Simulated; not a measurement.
**TaBr: one candidate of a structure search**

Aim: relax a trial structure of TaBr and see where it ends.

Computed with an electronic-structure code (DFT PBE, scalar-relativistic, plane waves, PAW, unless a step's input says otherwise).

**1. The system as given**

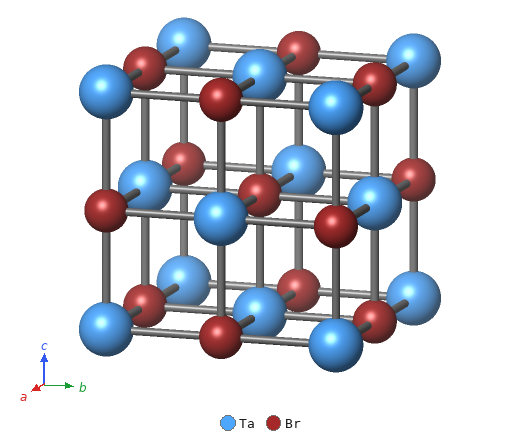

The starting structure, seen slightly off an axis (tantalum blue, bromine red). Atoms on the faces are drawn again on the opposite ones. The cell drawn here is the conventional one.

Structure file:

```
Ta Br
1.0
     0.00000    2.92101    2.92101
     2.92101    0.00000    2.92101
     2.92101    2.92101    0.00000
Ta Br
1 1
Direct
  0.00000 0.00000 0.00000
  0.50000 0.50000 0.50000
```

The cell is invented: species swapped into a database cell of MnS (Fm-3m, No. 225), with Ta on the Mn sites and Br on the S sites. Lengths come from tabulated atomic sizes and are only a guess.

**2. Probe: one point on a coarse mesh**

The input, input.yaml:

```yaml
crystal:
  lattice:
    - [0.0, 2.92101404, 2.92101404]
    - [2.92101404, 0.0, 2.92101404]
    - [2.92101404, 2.92101404, 0.0]
  atoms:
    - { symbol: Ta, position: [0.0, 0.0, 0.0] }
    - { symbol: Br, position: [0.5, 0.5, 0.5] }
basis:
  ecutwfc: 420
kpoints:
  mp_grid: { grid: [6, 6, 6] }
hamiltonian:
  xc: pbe
scf:
  occupations: { method: gaussian, width: 0.1 }
  lower_state_search: "off"
output:
  forces: true
  stress: true
  eigenvalues: true
```

Run with:

```sh
> dft run input.yaml --threads 1 --pin off --max-ram 2560MiB --backend cpu --events-out ev --progress --plain --runs-dir out
```

What it wrote, cut to the lines that bear on the results:

```text
[...]
SCF converged after 6 iterations
Free energy (F): -12711.878113 eV
[...]
E sigma→0 (E₀):  -12711.867529 eV
Entropy (-TS):   -0.021170 eV (-10.585 meV/atom)
Fermi energy:    11.153117 eV
[...]
--- Forces (eV/Å), atoms counted from 1 ---
  atom   1  Ta    -0.00000000    -0.00000000    -0.00000000
  atom   2  Br     0.00000000    -0.00000000     0.00000000
[...]
--- Stress (GPa, compression-positive) ---
      -11.100249      -0.000000       0.000000
       -0.000000     -11.100249       0.000000
        0.000000       0.000000     -11.100249
  P = ⅓ Tr σ = -11.1002 GPa (-111.002 kbar)
--- Band table (eV; the first three rows and the last of 16) ---
  k-point 0: bands = ["-58.0381", "-24.4878", "-24.4878", "-24.4878", "-6.9419", "6.1237", "6.1237", "6.1237", "8.8814", "10.0528", "10.0528", "10.0528", "10.3732", "10.3732", "18.2342", "21.1942", "21.1942", "21.1942"]
[...]
```

Wall time 0.67 s (1 thread of Intel Xeon 6975P-C (Granite Rapids), shared host); peak memory 0.35 GiB.

Read-out: pressure -11.1 GPa, largest force 0.00 eV/Å, gap on this mesh none (metal). A guess like this is first relaxed loosely on the coarse mesh.

**3. Spin check on a coarse mesh**

input.yaml, as its differences from that of step 2:

```diff
@@ -6,3 +6,3 @@
   atoms:
-    - { symbol: Ta, position: [0.0, 0.0, 0.0] }
+    - { symbol: Ta, position: [0.0, 0.0, 0.0], spin: 1.0 }
     - { symbol: Br, position: [0.5, 0.5, 0.5] }
@@ -21 +21,4 @@
   eigenvalues: true
+  populations: true
+magnetization:
+  spin_polarized: true
```

Run with:

```sh
> dft run input.yaml --threads 1 --pin off --max-ram 2560MiB --backend cpu --events-out ev --progress --plain --runs-dir out
```

What it wrote, cut to the lines that bear on the results:

```text
[...]
SCF converged after 15 iterations
Magnetization: 0.3666 μB (10.1833 up, 9.8167 down)
Absolute magnetization: 0.3858 μB (∫|ρ↑−ρ↓|, with the PAW one-centre terms)
Spin contamination: 0.0010 ħ² per cell (⟨S²⟩ above its minimum at these occupations)
Per-site moments (μB) at R_I (Å): [(0.27037433072198847, 1.2049182915), (0.001393929595072912, 1.2049182915)]
Free energy (F): -12711.880440 eV
[...]
E sigma→0 (E₀):  -12711.874568 eV
Entropy (-TS):   -0.011743 eV (-5.872 meV/atom)
Fermi energy:    11.141105 eV
[...]
--- Forces (eV/Å), atoms counted from 1 ---
  atom   1  Ta    -0.00000000     0.00000000     0.00000000
  atom   2  Br     0.00000000    -0.00000000    -0.00000000
[...]
--- Stress (GPa, compression-positive) ---
      -11.018713      -0.000000       0.000000
       -0.000000     -11.018713       0.000000
        0.000000       0.000000     -11.018713
  P = ⅓ Tr σ = -11.0187 GPa (-110.187 kbar)
--- Band table (eV; the first three rows and the last of 32) ---
  k-point 0 ↑: bands = ["-58.1006", "-24.5752", "-24.5752", "-24.5752", "-6.9482", "6.1152", "6.1152", "6.1152", "8.8236", "9.9589", "9.9589", "9.9589", "10.2585", "10.2585", "18.2428"]
[...]
--- Löwdin populations: 2 sites ---
  site symbol       q [e]    m [muB]
     0     Ta     12.9225     0.3726
     1     Br      6.8968    -0.0115
  spilling = 0.009032 (of n_electrons = 20.000000)
```

Run time: 1.9 s. Hardware: 1 thread of Intel Xeon 6975P-C (Granite Rapids), shared host; peak memory 0.36 GiB.

By site:

| atom | moment in the atom's sphere (μB) | Löwdin electrons |
| --- | --- | --- |
| Ta1 | 0.27 | 12.92 |
| Br2 | 0.00 | 6.90 |

The Löwdin counts miss 0.18 of the 20 electrons, which the atomic orbitals do not span, so they are no charges.

The same cell is solved with trial moments on Ta. The largest site moment that stays is 0.27 μB and the cell's total 0.37 μB. The workflow keeps spin only above 0.25 μB on a site, so spin is kept from here on.

**4. Rough relaxation on the coarse mesh**

input.yaml, as its differences from that of step 3:

```diff
@@ -24 +24,6 @@
   spin_polarized: true
+relax:
+  adjacent_minimum: "off"
+  f_tol: 0.04
+  max_steps: 70
+  cell: { stress_tol: 0.4 }
```

Run with:

```sh
> dft run input.yaml --threads 1 --pin off --max-ram 2560MiB --backend cpu --events-out ev --progress --plain --runs-dir out
```

What it wrote:

```text
Warning: RAYON_NUM_THREADS=1 ignored (pool sized by the plan → 1); use --threads N
Engine: dft, x86_64-unknown-linux-gnu
Pseudopotentials: kind: paw
Pseudopotential: Ta, paw, valence charge 13, recommended cutoff 420 eV (normal), Ta.paw
Pseudopotential: Br, paw, valence charge 7, recommended cutoff 420 eV (normal), Br.paw
Functional definition: PBE
  parameter kappa = 0.804
  parameter beta = 0.06672455060314922
  exchange = pbe_x(kappa = kappa, mu = beta*pi^2/3)
  correlation = pbe_c(beta = beta)
Crystal: 2 atoms, lattice volume = 49.846 Å³
Basis set: ecut = 420 eV, 941 PW (Γ), exchange–correlation on 60×60×60 points (8 copies of the dense FFT grid, shifted against one another)
Bands: 15, of which v1, the nominal top of the filled ones, is band 10 counted from 1 (9 counted from 0)
Symmetry: 48 space group operations
Space group: Fm-3m (ITA 225), of the structure as read, at distance tolerance 3.7e-5 Å
Magnetic group: BNS 225.116 (UNI 1618), of the structure as read, at distance tolerance 3.7e-5 Å
k-points: 16 of 216
Non-local potential: Ta, projectors of the file, l = 0: 3, l = 1: 2, l = 2: 2, l = 3: 1
Non-local potential: Br, projectors of the file, l = 0: 2, l = 1: 2, l = 2: 2
PAW form: soft (Blöchl's): semilocal exchange-correlation on the pseudo side does not see the compensation charge
PAW one-centre angular grid: Ta, 590 points (default); XC on 64 Gauss nodes
PAW one-centre angular grid: Br, 110 points (default); XC on 64 Gauss nodes
Initial density: superposition of atomic densities (chi_scale 0.1, normalization cell, long waves kept (reshape's long-wave potential 0.00 eV rms))
Starting moments: Σ|m| = 1 μB on 1 of 2 sites
Initial wavefunctions: pseudopotential atomic-orbital guess
Functional: x = pbe(κ = 0.804, μ = 0.2195149727645171), c = pbe(β = 0.06672455060314922)
SCF iter   1: F=—  HF=-12713.266658 eV  |F-HF|=—  |Δ(HF+E_count)|=         —  Δρ=4.53e-2 (↑3.58e-2 ↓4.53e-2)  dr2=6.05e0  dr2_m=1.04e-1  M=0.931 μB ∫|m|=0.956 μB  β_m=0.30  ethr=3.10e-3  ⟨swp⟩=5.9  Hψ=2669  notcnv=0
preconditioner: auto → Kerker (q_TF=auto, 2.343 Å⁻¹)  [metal: Δε(μ)=0.022 eV  Ē_g=7.324 eV  σ=0.100 eV  W_gap=0.13  n_scr=14 (ndim 8)  ℏωp=18.2 eV  f_vac=0.000  D(μ)=6.53/eV (n_scr^D=112)]
spin=Collinear: Kerker preconditioning applied to the charge; magnetization (m = ρ↑ − ρ↓) channel mixes plain (no charge-response kernel on spin).
SCF iter   2: F=—  HF=-12712.305117 eV  |F-HF|=—  |Δ(HF+E_count)|=   9.62e-1  Δρ=2.85e-2 (↑1.82e-2 ↓2.85e-2)  dr2=1.77e0  dr2_m=7.48e-2  M=0.765 μB ∫|m|=0.775 μB  β_m=0.30  ethr=3.10e-3  ⟨swp⟩=2.4  Hψ=995  notcnv=0  defer=4
SCF iter   3: F=—  HF=-12711.876299 eV  |F-HF|=—  |Δ(HF+E_count)|=   4.29e-1  Δρ=1.26e-2 (↑1.26e-2 ↓1.21e-2)  dr2=4.67e-2  dr2_m=6.33e-2  M=0.560 μB ∫|m|=0.594 μB  β_m=0.30  ethr=3.10e-3  ⟨swp⟩=2.1  Hψ=806  notcnv=0  defer=4
SCF iter   4: F=—  HF=-12711.867954 eV  |F-HF|=—  |Δ(HF+E_count)|=   8.34e-3  Δρ=1.04e-2 (↑1.04e-2 ↓7.71e-3)  dr2=1.83e-2  dr2_m=3.50e-2  M=0.540 μB ∫|m|=0.570 μB  β_m=0.30  ethr=2.34e-4  ⟨swp⟩=2.2  Hψ=976  notcnv=0  defer=5
SCF iter   5: F=—  HF=-12711.871864 eV  |F-HF|=—  |Δ(HF+E_count)|=   3.91e-3  Δρ=6.48e-3 (↑6.43e-3 ↓6.48e-3)  dr2=1.68e-3  dr2_m=1.87e-2  M=0.517 μB ∫|m|=0.548 μB  β_m=0.30  ethr=9.16e-5  ⟨swp⟩=2.7  Hψ=790  notcnv=0  defer=5
SCF iter   6: F=—  HF=-12711.874780 eV  |F-HF|=—  |Δ(HF+E_count)|=   2.92e-3  Δρ=5.14e-3 (↑4.37e-3 ↓5.14e-3)  dr2=1.12e-3  dr2_m=1.02e-2  M=0.499 μB ∫|m|=0.531 μB  β_m=0.30  ethr=8.41e-6  ⟨swp⟩=2.0  Hψ=651  notcnv=0  defer=5
SCF iter   7: F=—  HF=-12711.876511 eV  |F-HF|=—  |Δ(HF+E_count)|=   1.73e-3  Δρ=3.63e-3 (↑3.63e-3 ↓3.62e-3)  dr2=3.76e-5  dr2_m=6.00e-3  M=0.481 μB ∫|m|=0.513 μB  β_m=0.30  ethr=5.58e-6  ⟨swp⟩=2.6  Hψ=774  notcnv=0  defer=5
Mixer restart at iter 7: flushing history
spin-set hold released at iteration 7 (site moments contracting): the magnetisation degrees of freedom join the quasi-Newton model from the next iteration; the mixer history was flushed
SCF iter   8: F=—  HF=-12711.877739 eV  |F-HF|=—  |Δ(HF+E_count)|=   1.23e-3  Δρ=2.80e-3 (↑2.80e-3 ↓2.76e-3)  dr2=2.67e-5  dr2_m=3.52e-3  M=0.467 μB ∫|m|=0.498 μB  β_m=0.65  ethr=1.88e-7  ⟨swp⟩=2.6  Hψ=773  notcnv=0  defer=6
SCF iter   9: F=—  HF=-12711.880057 eV  |F-HF|=—  |Δ(HF+E_count)|=   2.32e-3  Δρ=4.73e-4 (↑4.67e-4 ↓4.73e-4)  dr2=1.33e-5  dr2_m=9.33e-5  M=0.411 μB ∫|m|=0.437 μB  β_m=0.82  ethr=1.34e-7  ⟨swp⟩=2.7  Hψ=894  notcnv=0  defer=6
SCF iter  10: F=—  HF=-12711.880345 eV  |F-HF|=—  |Δ(HF+E_count)|=   2.88e-4  Δρ=2.30e-4 (↑2.16e-4 ↓2.30e-4)  dr2=1.91e-6  dr2_m=2.20e-5  M=0.389 μB ∫|m|=0.412 μB  β_m=0.91  ethr=6.67e-8  ⟨swp⟩=2.2  Hψ=844  notcnv=0  defer=7
SCF iter  11: F=—  HF=-12711.880437 eV  |F-HF|=—  |Δ(HF+E_count)|=   9.21e-5  Δρ=4.50e-5 (↑4.50e-5 ↓4.38e-5)  dr2=4.20e-7  dr2_m=7.76e-7  M=0.370 μB ∫|m|=0.390 μB  β_m=0.96  ethr=9.53e-9  ⟨swp⟩=3.1  Hψ=1003  notcnv=0  defer=7
iter 12 did not close the SCF: its close was put off for a magnetic moment that had not settled (scf_convergence_deferred on its scf_iter line)
SCF iter  12: F=-12711.880440 eV  HF=-12711.880440 eV  |F-HF|=1.57e-8  |Δ(HF+E_count)|=   2.89e-6  Δρ=1.08e-5 (↑1.08e-5 ↓5.66e-6)  dr2=8.94e-8  dr2_m=1.57e-8  M=0.367 μB ∫|m|=0.386 μB  β_m=0.95  ethr=5.00e-10  ⟨swp⟩=8.3  Hψ=2544  notcnv=0
iter 13 did not close the SCF: its close was put off for a magnetic moment that had not settled (scf_convergence_deferred on its scf_iter line)
SCF iter  13: F=-12711.880440 eV  HF=-12711.880440 eV  |F-HF|=7.83e-9  |Δ(HF+E_count)|=   4.10e-8  Δρ=3.91e-6 (↑3.91e-6 ↓3.28e-6)  dr2=3.00e-9  dr2_m=4.92e-9  M=0.366 μB ∫|m|=0.385 μB  β_m=0.97  ethr=4.47e-10  ⟨swp⟩=2.4  Hψ=1752  notcnv=0
iter 14 did not close the SCF: its close was put off for a magnetic moment that had not settled (scf_convergence_deferred on its scf_iter line)
SCF iter  14: F=-12711.880440 eV  HF=-12711.880440 eV  |F-HF|=4.46e-10  |Δ(HF+E_count)|=   1.67e-8  Δρ=8.64e-7 (↑7.59e-7 ↓8.64e-7)  dr2=1.38e-10  dr2_m=2.58e-10  M=0.367 μB ∫|m|=0.386 μB  β_m=0.99  ethr=1.50e-11  ⟨swp⟩=1.6  Hψ=1463  notcnv=0
SCF iter  15: F=-12711.880440 eV  HF=-12711.880440 eV  |F-HF|=1.27e-11  |Δ(HF+E_count)|=  8.68e-10  Δρ=1.24e-7 (↑1.06e-7 ↓1.24e-7)  dr2=4.06e-12  dr2_m=4.75e-12  M=0.367 μB ∫|m|=0.386 μB  ethr=1.00e-12  ⟨swp⟩=1.0  Hψ=1413  notcnv=0
SCF 1 converged in 15 iterations: F = -12711.880440 eV  dr2 = 4.06e-12
relax step   1: F+E_penalty+E_count = -12711.88044004 eV  Δ(F+E_penalty+E_count) = +0.000e0 eV  max|allowed force component| = 4.437e-30 eV/Å  Δτ_max = 0.0000 Å  P = -11.019 GPa  Ω = 49.846 Å³  (15 SCF iters, dr2 threshold 1.00e-7 eV, accepted)
[... 17 lines left out ...]
relax step   2: F+E_penalty+E_count = -12712.23977555 eV  Δ(F+E_penalty+E_count) = -3.593e-1 eV  max|allowed force component| = 2.897e-30 eV/Å  Δτ_max = 0.0000 Å  P = -4.591 GPa  Ω = 42.906 Å³  energy of the carried Pulay correction = +1.024e-3 eV  (7 SCF iters, dr2 threshold 2.00e-7 eV, accepted)
[... 16 lines left out ...]
relax step   3: F+E_penalty+E_count = -12712.28328016 eV  Δ(F+E_penalty+E_count) = -4.350e-2 eV  max|allowed force component| = 4.109e-30 eV/Å  Δτ_max = 0.0000 Å  P = +1.852 GPa  Ω = 39.036 Å³  energy of the carried Pulay correction = +1.665e-3 eV  (8 SCF iters, dr2 threshold 2.00e-7 eV, accepted)
[... 14 lines left out ...]
relax step   4: F+E_penalty+E_count = -12712.28734024 eV  Δ(F+E_penalty+E_count) = -4.060e-3 eV  max|allowed force component| = 2.917e-30 eV/Å  Δτ_max = 0.0000 Å  P = -0.469 GPa  Ω = 40.072 Å³  energy of the carried Pulay correction = +1.488e-3 eV  (7 SCF iters, dr2 threshold 2.00e-7 eV, accepted)
[... 13 lines left out ...]
relax step   5: F+E_penalty+E_count = -12712.28771527 eV  Δ(F+E_penalty+E_count) = -3.750e-4 eV  max|allowed force component| = 4.343e-30 eV/Å  Δτ_max = 0.0000 Å  P = +0.004 GPa  Ω = 39.842 Å³  energy of the carried Pulay correction = +1.527e-3 eV  (6 SCF iters, dr2 threshold 2.00e-7 eV, accepted)
[... 10 lines left out ...]
relax step   6: F+E_penalty+E_count = -12712.28669560 eV  Δ(F+E_penalty+E_count) = +1.020e-3 eV  max|allowed force component| = 1.775e-30 eV/Å  Δτ_max = 0.0000 Å  P = -0.010 GPa  Ω = 39.842 Å³  stress off target by 1.03e-2 GPa  SCF on the basis re-selected at this cell (its energy is not comparable with the rows above)  (4 SCF iters)
basis re-selected at this cell: Δ(F+E_penalty+E_count) = +1.020e-3 eV, ΔP = -0.014 GPa vs the last step (what re-selecting the basis moved, of the pressure what is left beyond the Pulay correction that the steps carried, after the strain that the cell walked since its last selection, with what the two solves' SCF thresholds leave and, on support functions, any second-order correction that the steps lacked; it is no measure of the basis error at this ecutwfc). The dense FFT grid was sized anew with the basis: this SCF ran on 27×27×27 points, the steps before it on 30×30×30, so part of this shift can come from that change (see relax.cell in the input reference). This SCF's stress stands 1.03e-2 GPa from its target on what of the cell is left free (relax.cell.stress_tol is 4.00e-1 GPa) and its largest allowed force component is 1.77e-30 eV/Å (relax.f_tol is 4.00e-2 eV/Å): within both
SCF converged after 4 iterations
Magnetization: 0.3844 μB (10.1922 up, 9.8078 down)
Absolute magnetization: 0.3851 μB (∫|ρ↑−ρ↓|, with the PAW one-centre terms)
Spin contamination: 0.0004 ħ² per cell (⟨S²⟩ above its minimum at these occupations)
Per-site moments (μB) at R_I (Å): [(0.22685547962523236, 1.118225255747326), (0.015469654869574644, 1.118225255747326)]
Free energy (F): -12712.286696 eV
Harris-Foulkes:  -12712.286696 eV  (|F-HF|=1.09e-11)
Internal energy: -12712.268736 eV  (E = F + TS)
E sigma→0 (E₀):  -12712.277716 eV
Entropy (-TS):   -0.017960 eV (-8.980 meV/atom)
Fermi energy:    14.890281 eV
--- Per-component energies (eV) ---
  E_band       = -138.944060
  E_kinetic    = 502.114542
  E_local      = -871.781829  (includes V_loc(G=0)·N_el)
  E_nonlocal   = 85.329360
  E_hartree    = 288.489265
  E_xc         = -481.880226
  E_vxc        = -306.716956  (∫ρ·V_xc dr)
  E_paw        = -10643.862529  (= ΣΔE_a)
  E_vpaw       = -124.867911  (= ΣTr[D̂ρ^β])
  E_aug_tail   = 0.000145  (compensation charges beyond the density's cutoff)
  E_ewald      = -1590.677463
  E_smearing   = -0.017960  (= −TS)
  E_closure    = -0.000000  (closes the sum)
  Σ components = -12712.286696   (vs F -12712.286696, Δ=0.00e0)
--- Forces (eV/Å), atoms counted from 1 ---
  atom   1  Ta     0.00000000     0.00000000     0.00000000
  atom   2  Br     0.00000000    -0.00000000     0.00000000
  max |Σ_I F_I| component: 6.05e-30 eV/Å
--- Stress (GPa, compression-positive) ---
       -0.010258      -0.000000      -0.000000
       -0.000000      -0.010258       0.000000
       -0.000000       0.000000      -0.010258
  P = ⅓ Tr σ = -0.0103 GPa (-0.103 kbar)
--- Band table (eV; the first three rows and the last of 32) ---
  k-point 0 ↑: bands = ["-54.0002", "-20.5539", "-20.5539", "-20.5539", "-4.5348", "9.3041", "9.3041", "9.3041", "13.0561", "13.0561", "13.0561", "13.2764", "13.5506", "13.5506", "21.6999"]
  k-point 1 ↑: bands = ["-53.9996", "-20.5798", "-20.5562", "-20.5562", "-4.3243", "7.8223", "8.6627", "8.6627", "13.2333", "13.5046", "13.5046", "14.6920", "14.6920", "15.0270", "22.1834"]
  k-point 2 ↑: bands = ["-53.9983", "-20.6308", "-20.5608", "-20.5608", "-3.8612", "5.9736", "7.8098", "7.8098", "13.9410", "14.5793", "14.5793", "16.9594", "16.9713", "16.9713", "20.5742"]
  k-point 15 ↓: bands = ["-53.8846", "-20.4655", "-20.4415", "-20.4319", "-3.7259", "6.9576", "7.3607", "7.6649", "12.9676", "14.8676", "15.4681", "16.0522", "16.4552", "17.8678", "21.5256"]
--- Relaxed structure (5 steps of the walk, 5 accepted, 1 SCFs on fresh bases) ---
  F+E_penalty+E_count = -12712.28669560 eV   max|allowed force component| = 1.775e-30 eV/Å   (the final SCF, on the basis selected at the relaxed cell)
  cell:  # Å, volume = 39.8424 Å³
    - [-5.525292173358596e-34, 2.7108491048420023, 2.7108491048420023]
    - [2.7108491048420023, 2.789716000529079e-33, 2.7108491048420023]
    - [2.7108491048420023, 2.7108491048420023, 9.251284847226054e-34]
  atoms:
    - { symbol: Ta, position: [1.9230635642984933e-35, -2.197786930627153e-35, -2.1977869306274027e-35] }
    - { symbol: Br, position: [0.5, 0.5, 0.5] }
--- Löwdin populations: 2 sites ---
  site symbol       q [e]    m [muB]
     0     Ta     13.0996     0.3668
     1     Br      6.6614     0.0038
  spilling = 0.011949 (of n_electrons = 20.000000)
```

Wall time 7 s (1 thread of Intel Xeon 6975P-C (Granite Rapids), shared host); peak memory 0.34 GiB.

Step by step:

| step | energy from step 1 (eV/cell) | largest force component (eV/Å) | pressure (GPa) | volume (Å³) |
| --- | --- | --- | --- | --- |
| 1 | 0.0000 | 0.0000 | -11.02 | 49.85 |
| 2 | -0.3593 | 0.0000 | -4.59 | 42.91 |
| 3 | -0.4028 | 0.0000 | 1.85 | 39.04 |
| 4 | -0.4069 | 0.0000 | -0.47 | 40.07 |
| 5 | -0.4073 | 0.0000 | 0.00 | 39.84 |
| 6 | -0.4063 | 0.0000 | -0.01 | 39.84 |

Step 1 is the start. Step 6 repeats the geometry before it on a plane-wave basis chosen anew for that cell, so its energy need not be comparable with the rows above.

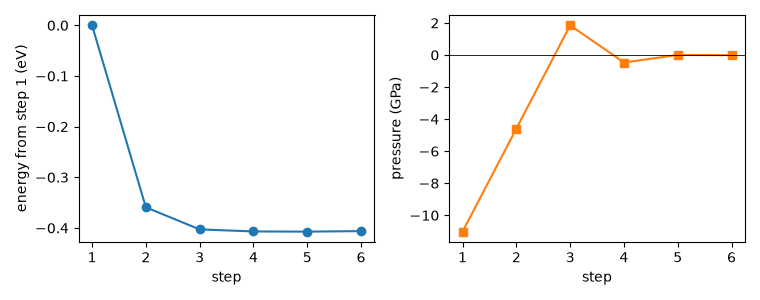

Energy and pressure along the relaxation.

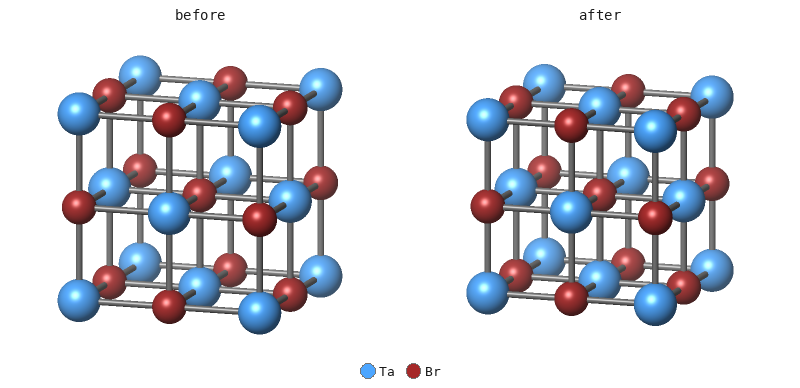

Before and after, at one scale.

Lengths and angles in the start's conventional setting:

|  | before | after | change |
| --- | --- | --- | --- |
| a (Å) | 5.842 | 5.422 | -7.2 % |
| b (Å) | 5.842 | 5.422 | -7.2 % |
| c (Å) | 5.842 | 5.422 | -7.2 % |
| volume (Å³/atom) | 24.92 | 19.92 | -20.1 % |
| shortest distance (Å) | 2.921 | 2.711 | -7.2 % |
| space group (0.01 Å) | Fm-3m | Fm-3m | same |

The run keeps the 48 symmetry operations of the start, so it could not have lowered the symmetry.

Site by site:

| atom | moment in the atom's sphere (μB) | Löwdin electrons |
| --- | --- | --- |
| Ta1 | 0.23 | 13.10 |
| Br2 | 0.02 | 6.66 |

The Löwdin counts miss 0.24 of the 20 electrons, which the atomic orbitals do not span, so they are no charges.

(Continued in part 2 of 2.)
